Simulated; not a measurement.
**Run report: AlPH5OF, geometry relaxation (part 1 of 2)**

System: AlPH5OF.
Method: RKS BHLYP-D4/6-31G*.

The input holds or restrains some coordinates. It belongs to a series of runs on one base structure; here: pulled along the bonds that form and break, towards end B.

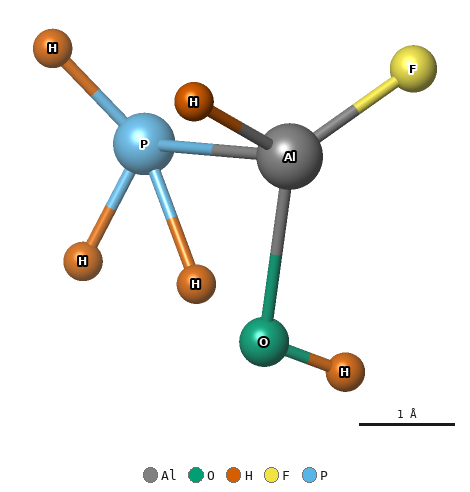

**Figure 1.** The starting structure (ball-and-stick view, seen at a tilt). Sticks mark near contacts.

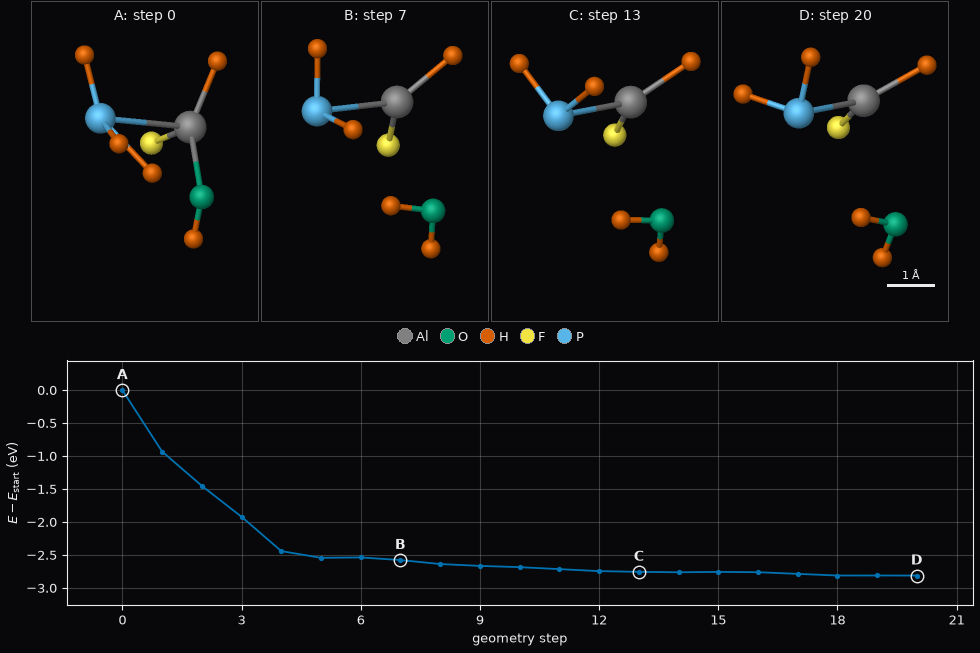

**Figure 2.** Frames of the restrained relaxation (ball-and-stick view, seen at a tilt) above the curves, on which the letters mark them (the first geometry is step 0 here and step 1 in the log).

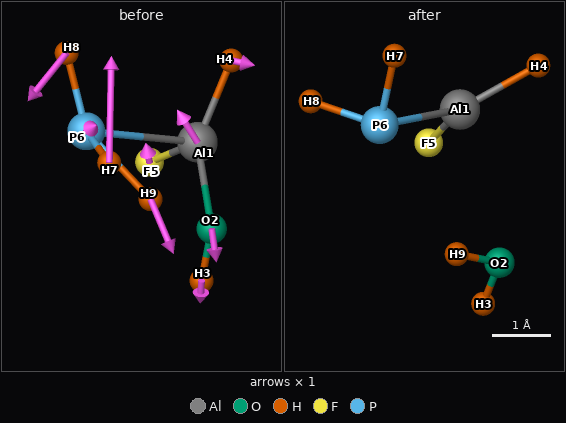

**Figure 3.** Before (left) and after (right) the restrained relaxation, at one scale (ball-and-stick view, seen at a tilt). The pink arrows give the displacements, at true length. The atom that moves furthest after the best rigid fit is H7 (1.88 Å). By element the largest moves are H 1.88 Å, Al 0.73 Å, O 0.61 Å, P 0.43 Å, F 0.43 Å. Among the contacts that change: P6–H9 1.651 → 2.625 Å, Al1–O2 2.130 → 2.962 Å, O2–H9 1.272 → 0.980 Å, Al1–P6 2.580 → 2.293 Å. New bonds form: O2–H9 (1.27 → 0.98 Å). Bonds break: Al1–O2 (2.13 → 2.96 Å). Among the angles that change: H4–Al1–P6 96.8° → 124.9°, F5–Al1–P6 101.3° → 116.2°, H7–P6–H8 109.4° → 96.2°. Over 20 geometry steps the energy falls by 2.811 eV. Largest force component: 4.7 eV/Å at the start, 1 eV/Å at the end. (Atoms are counted from 1 in the order of the input.)

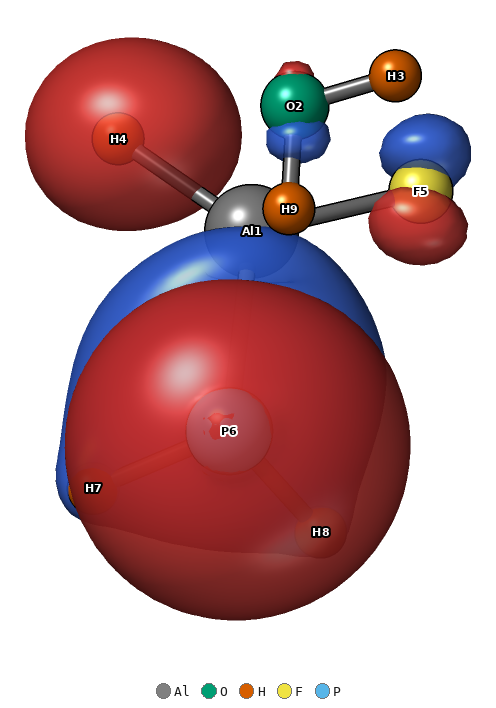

**Figure 4.** One frontier orbital at ±0.08 Å⁻³ᐟ² (red and blue are the two phases), seen at an oblique angle. The HOMO, at −8.19 eV.

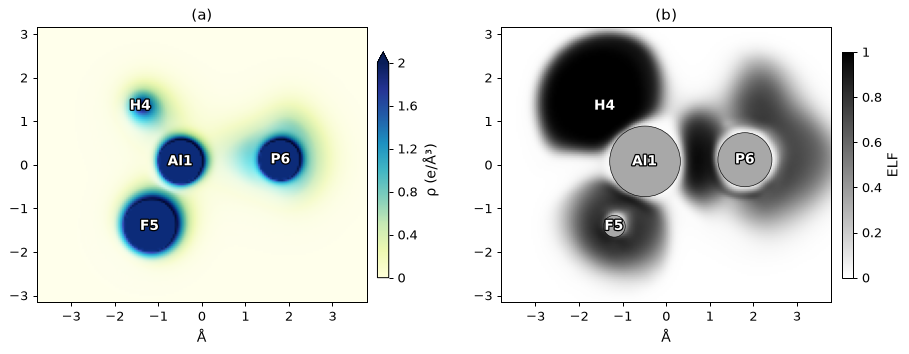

**Figure 5.** (a) electron density; (b) electron localisation function on the plane of atoms F5, Al1 and P6. Grey discs, where drawn, cover atomic cores. Al–F (1.65 Å): ρ at the midpoint is about 0.85 e/Å³; the ELF peaks at about 0.85 in the valence shell of F, 0.6 Å from its nucleus, and is about 0.30 at the midpoint. Al–H (1.57 Å): ρ is about 0.55 e/Å³ halfway; the ELF climbs to about 1 towards the hydrogen, as it does in any bond to H.

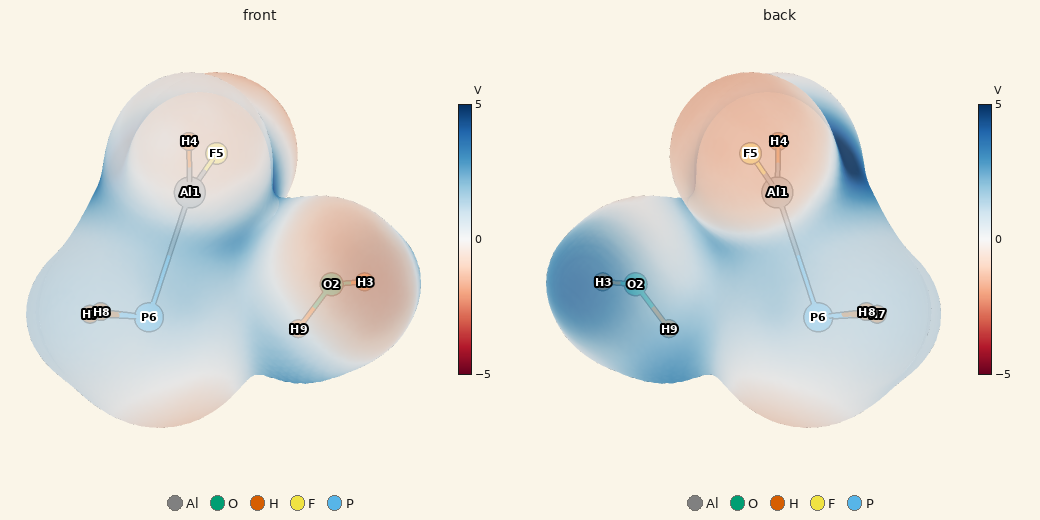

**Figure 6.** The molecular electrostatic potential painted on the density surface at 0.004 e/bohr³, seen at a tilt and from behind; red is negative and blue positive.

The input that produced these results follows, with the program's output.

Input:
```yaml
crystal:
  periodic: [false, false, false]
  atoms:
    - { symbol: Al, position_ang: [0.0, 0.0, 0.0] }
    - { symbol: O, position_ang: [0.0, 0.0, 2.13] }
    - { symbol: H, position_ang: [-0.9095, -0.2814, 2.4671] }
    - { symbol: H, position_ang: [1.351, 0.0, -0.78] }
    - { symbol: F, position_ang: [-1.4635, 0.0, -0.845] }
    - { symbol: P, position_ang: [0.1156, 2.4456, 0.8135] }
    - { symbol: H, position_ang: [0.6761, 2.4854, 2.1176] }
    - { symbol: H, position_ang: [0.927, 3.2022, -0.0729] }
    - { symbol: H, position_ang: [0.0596, 1.2596, 1.9613] }
basis:
  gaussian: { orbitals: "6-31G*" }
hamiltonian:
  xc: { name: BHLYP }
  dispersion: d4
relax:
  f_tol: 0.15
  max_steps: 25
  restrain:
    - { distance: [0, 5], at: 2.28, k: 30.0 }
    - { distance: [8, 1], at: 1.01, k: 30.0 }
    - { distance: [0, 1], at: 2.98, k: 30.0 }
    - { distance: [8, 5], at: 2.62, k: 30.0 }
output:
  orbitals: {}
```

Run as:
```bash
dft run input.yaml --threads 1 --pin off --max-ram 2048MiB --backend cpu --events-out ev --progress --plain --runs-dir out
```

The program's output:
```
The last accepted step is kept in [file] (removed where the run ends without a failure and the disk answers)
Engine: dft, aarch64-unknown-linux-gnu
Functional definition: BHLYP
  parameter a = 0.5
  exchange = (1 - a)*b88_x + a*exact_x
  correlation = lyp_c
788 factors; integrals over basis functions are off by at most 6.8e-4 eV
mean field evaluation 1: about -20722.9122 eV, gradient 4.8e1 eV
mean field evaluation 2: about -20720.9846 eV, gradient 6.1e1 eV
mean field evaluation 4: about -20727.0797 eV, gradient 1.8e0 eV
mean field evaluation 8: about -20727.1205 eV, gradient 9.5e-2 eV
mean field evaluation 16: about -20727.1205 eV, gradient 3.9e-5 eV
mean field -20727.12050041 eV, -761.7076290433 hartree, gradient 3.9e-5 eV, S^2 0.000000; 0 other end points of the search recorded, 0 dependent functions left out
the calculation of the forces begins
reference -20727.12068269 eV, -761.7076357419 hartree; 25, 25 occupied and 53, 53 virtual orbitals, 788 factors
relax step   1: F+E_penalty+E_count = -20727.34351661 eV  Δ(F+E_penalty+E_count) = +0.000e0 eV  max|allowed force component| = 4.692e0 eV/Å  E_restraint = 27.29086833 eV  max|allowed force component, restraints' pulls added| = 3.335e1 eV/Å  Δτ_max = 0.0000 Å  (27 SCF iters, accepted)
  distance Al 0 - P 5 = 2.5799 Å
  distance H 8 - O 1 = 1.2722 Å
  distance Al 0 - O 1 = 2.1300 Å
  distance H 8 - P 5 = 1.6514 Å
these checks for a lower state are left out or cut short: starts, cluster_reference, orbital_swaps, neighbouring_geometries, increment
788 factors; integrals over basis functions are off by at most 6.8e-4 eV
mean field -20728.05534302 eV, -761.7419838753 hartree, gradient 1.6e-5 eV, S^2 0.000000; 0 other end points of the search recorded, 0 dependent functions left out
[... from here on the field's lines of each further geometry are left out, up to the last ...]
relax step   2: F+E_penalty+E_count = -20728.27448206 eV  Δ(F+E_penalty+E_count) = -9.310e-1 eV  max|allowed force component| = 4.356e0 eV/Å  E_restraint = 13.42395665 eV  max|allowed force component, restraints' pulls added| = 2.159e1 eV/Å  Δτ_max = 0.1921 Å  (31 SCF iters, accepted)
relax step   3: F+E_penalty+E_count = -20728.79436939 eV  Δ(F+E_penalty+E_count) = -5.199e-1 eV  max|allowed force component| = 2.846e0 eV/Å  E_restraint = 4.78032566 eV  max|allowed force component, restraints' pulls added| = 1.005e1 eV/Å  Δτ_max = 0.1947 Å  (29 SCF iters, accepted)
relax step   4: F+E_penalty+E_count = -20729.26375210 eV  Δ(F+E_penalty+E_count) = -4.694e-1 eV  max|allowed force component| = 2.755e0 eV/Å  E_restraint = 0.72304068 eV  max|allowed force component, restraints' pulls added| = 3.584e0 eV/Å  Δτ_max = 0.1945 Å  (29 SCF iters, accepted)
relax step   5: F+E_penalty+E_count = -20729.78377470 eV  Δ(F+E_penalty+E_count) = -5.200e-1 eV  max|allowed force component| = 1.563e0 eV/Å  E_restraint = 0.02332941 eV  max|allowed force component, restraints' pulls added| = 1.107e0 eV/Å  Δτ_max = 0.1943 Å  (28 SCF iters, accepted)
relax step   6: F+E_penalty+E_count = -20729.88569430 eV  Δ(F+E_penalty+E_count) = -1.019e-1 eV  max|allowed force component| = 1.289e0 eV/Å  E_restraint = 0.03447513 eV  max|allowed force component, restraints' pulls added| = 1.302e0 eV/Å  Δτ_max = 0.1950 Å  (29 SCF iters, accepted)
relax step   7: F+E_penalty+E_count = -20729.88000620 eV  Δ(F+E_penalty+E_count) = +5.688e-3 eV  max|allowed force component| = 2.032e0 eV/Å  E_restraint = 0.02346233 eV  max|allowed force component, restraints' pulls added| = 1.451e0 eV/Å  Δτ_max = 0.1757 Å  (28 SCF iters, accepted)
relax step   8: F+E_penalty+E_count = -20729.91967029 eV  Δ(F+E_penalty+E_count) = -3.966e-2 eV  max|allowed force component| = 1.475e0 eV/Å  E_restraint = 0.02502267 eV  max|allowed force component, restraints' pulls added| = 1.009e0 eV/Å  Δτ_max = 0.1295 Å  (28 SCF iters, accepted)
relax step   9: F+E_penalty+E_count = -20729.98002058 eV  Δ(F+E_penalty+E_count) = -6.035e-2 eV  max|allowed force component| = 1.065e0 eV/Å  E_restraint = 0.02873426 eV  max|allowed force component, restraints' pulls added| = 2.710e-1 eV/Å  Δτ_max = 0.1993 Å  (28 SCF iters, accepted)
relax step  10: F+E_penalty+E_count = -20730.00815707 eV  Δ(F+E_penalty+E_count) = -2.814e-2 eV  max|allowed force component| = 8.881e-1 eV/Å  E_restraint = 0.02874816 eV  max|allowed force component, restraints' pulls added| = 2.862e-1 eV/Å  Δτ_max = 0.0956 Å  (28 SCF iters, accepted)
relax step  11: F+E_penalty+E_count = -20730.02713838 eV  Δ(F+E_penalty+E_count) = -1.898e-2 eV  max|allowed force component| = 1.202e0 eV/Å  E_restraint = 0.02023942 eV  max|allowed force component, restraints' pulls added| = 5.086e-1 eV/Å  Δτ_max = 0.1970 Å  (30 SCF iters, accepted)
relax step  12: F+E_penalty+E_count = -20730.05721121 eV  Δ(F+E_penalty+E_count) = -3.007e-2 eV  max|allowed force component| = 1.055e0 eV/Å  E_restraint = 0.02100339 eV  max|allowed force component, restraints' pulls added| = 2.476e-1 eV/Å  Δτ_max = 0.1996 Å  (30 SCF iters, accepted)
relax step  13: F+E_penalty+E_count = -20730.08738594 eV  Δ(F+E_penalty+E_count) = -3.017e-2 eV  max|allowed force component| = 9.776e-1 eV/Å  E_restraint = 0.02313155 eV  max|allowed force component, restraints' pulls added| = 1.728e-1 eV/Å  Δτ_max = 0.1995 Å  (29 SCF iters, accepted)
relax step  14: F+E_penalty+E_count = -20730.09834245 eV  Δ(F+E_penalty+E_count) = -1.096e-2 eV  max|allowed force component| = 9.934e-1 eV/Å  E_restraint = 0.02223096 eV  max|allowed force component, restraints' pulls added| = 4.088e-1 eV/Å  Δτ_max = 0.1954 Å  (29 SCF iters, accepted)
relax step  15: F+E_penalty+E_count = -20730.10484112 eV  Δ(F+E_penalty+E_count) = -6.499e-3 eV  max|allowed force component| = 9.961e-1 eV/Å  E_restraint = 0.02175654 eV  max|allowed force component, restraints' pulls added| = 5.913e-1 eV/Å  Δτ_max = 0.1582 Å  (28 SCF iters, accepted)
relax step  16: F+E_penalty+E_count = -20730.09939943 eV  Δ(F+E_penalty+E_count) = +5.442e-3 eV  max|allowed force component| = 1.264e0 eV/Å  E_restraint = 0.01570964 eV  max|allowed force component, restraints' pulls added| = 5.871e-1 eV/Å  Δτ_max = 0.1655 Å  (28 SCF iters, accepted)
relax step  17: F+E_penalty+E_count = -20730.10396530 eV  Δ(F+E_penalty+E_count) = -4.566e-3 eV  max|allowed force component| = 1.241e0 eV/Å  E_restraint = 0.01566174 eV  max|allowed force component, restraints' pulls added| = 1.022e0 eV/Å  Δτ_max = 0.1077 Å  (29 SCF iters, accepted)
relax step  18: F+E_penalty+E_count = -20730.12913669 eV  Δ(F+E_penalty+E_count) = -2.517e-2 eV  max|allowed force component| = 1.276e0 eV/Å  E_restraint = 0.01730643 eV  max|allowed force component, restraints' pulls added| = 3.579e-1 eV/Å  Δτ_max = 0.1973 Å  (27 SCF iters, accepted)
relax step  19: F+E_penalty+E_count = -20730.15410476 eV  Δ(F+E_penalty+E_count) = -2.497e-2 eV  max|allowed force component| = 9.982e-1 eV/Å  E_restraint = 0.02637734 eV  max|allowed force component, restraints' pulls added| = 2.791e-1 eV/Å  Δτ_max = 0.2000 Å  (28 SCF iters, accepted)
relax step  20: F+E_penalty+E_count = -20730.15350573 eV  Δ(F+E_penalty+E_count) = +5.990e-4 eV  max|allowed force component| = 9.528e-1 eV/Å  E_restraint = 0.02337410 eV  max|allowed force component, restraints' pulls added| = 2.067e-1 eV/Å  Δτ_max = 0.0448 Å  (30 SCF iters, accepted)
the calculation of the forces begins
reference -20729.94774567 eV, -761.8115283901 hartree; 25, 25 occupied and 53, 53 virtual orbitals, 788 factors
relax step  21: F+E_penalty+E_count = -20730.15467426 eV  Δ(F+E_penalty+E_count) = -1.169e-3 eV  max|allowed force component| = 1.028e0 eV/Å  E_restraint = 0.02097854 eV  max|allowed force component, restraints' pulls added| = 6.093e-2 eV/Å  Δτ_max = 0.0430 Å  (29 SCF iters, accepted)
  distance Al 0 - P 5 = 2.2933 Å
  distance H 8 - O 1 = 0.9805 Å
  distance Al 0 - O 1 = 2.9620 Å
  distance H 8 - P 5 = 2.6250 Å
788 factors; integrals over basis functions are off by at most 6.4e-4 eV
mean field evaluation 160: about -20729.9476 eV, gradient 1.6e-5 eV
mean field -20729.94756057 eV, -761.8115215879 hartree, gradient 1.6e-5 eV, S^2 0.000000; 1 other end points of the search recorded, 0 dependent functions left out
the calculation of the forces begins
reference -20729.94774567 eV, -761.8115283901 hartree; 25, 25 occupied and 53, 53 virtual orbitals, 788 factors
Total energy: -20730.15485936 eV, -761.8191396779 hartree
Atom 0 at     0.344202     0.549371    -0.241772 Å, force    -0.141037    -0.507645     0.279571 eV/Å
Atom 1 at    -0.456031    -0.238834     2.498959 Å, force     0.220990     1.027805    -0.307573 eV/Å
Atom 2 at    -1.393070    -0.422597     2.578764 Å, force    -0.011937    -0.013651    -0.009634 eV/Å
Atom 3 at     1.532497    -0.423148    -0.563586 Å, force    -0.002928    -0.017100    -0.011000 eV/Å
Atom 4 at    -1.134242     0.239749    -0.899446 Å, force    -0.010867     0.001444    -0.000666 eV/Å
Atom 5 at     0.525225     2.479592     0.983216 Å, force     0.066512     0.497464     0.131694 eV/Å
Atom 6 at     1.833376     2.855168     0.623012 Å, force     0.010951    -0.021680     0.001595 eV/Å
Atom 7 at    -0.133188     3.358227     0.101534 Å, force    -0.021077     0.001036     0.003775 eV/Å
Atom 8 at    -0.362470     0.713871     2.710918 Å, force    -0.110606    -0.967672    -0.087761 eV/Å
Dipole moment:    -0.064082     0.232761     0.142019 e Å
```

The BHLYP-D4/6-31G* relaxation behind this (9 atoms in its input) took 70 s of wall time on one thread of Arm Neoverse V2, with a peak memory of 0.15 GiB. The host was shared, so the time is rough. The program was a development build.
